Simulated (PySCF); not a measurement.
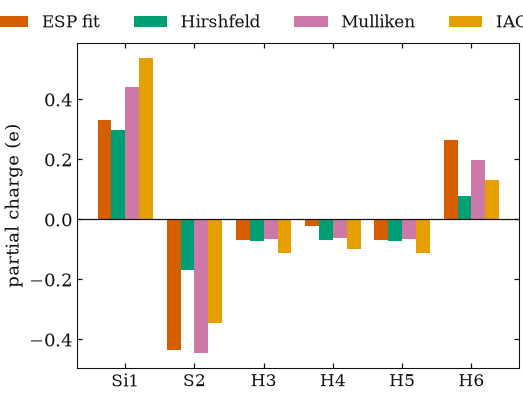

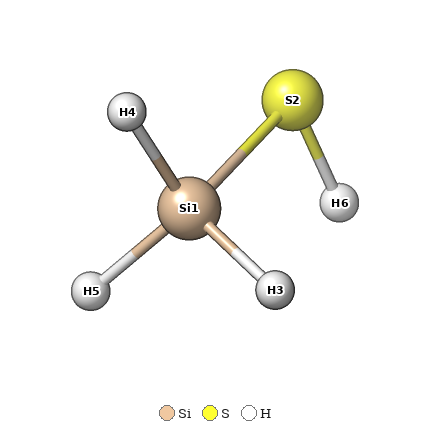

Atomic charges of SiH₄S, SMILES [SiH3]S by 4 schemes, PBE0/pcSseg-1 (IEF-PCM acetone) with PySCF 2.14.0, at a PBE0-D3(BJ)/def2-SVP geometry (no frequency check).

On which atom do the schemes disagree most?

Answer. On S2: ESP fit −0.44, Hirshfeld −0.17, Mulliken −0.45, IAO −0.35 e.

Which scheme gives the smallest charges overall?

Answer. Hirshfeld: mean absolute charge Hirshfeld 0.13, ESP fit 0.20, Mulliken 0.21, IAO 0.22 e.

Time and hardware: the PBE0/pcSseg-1 NMR shielding run behind this (6 atoms in its input) took 8 s of wall time on one thread (processor not recorded).
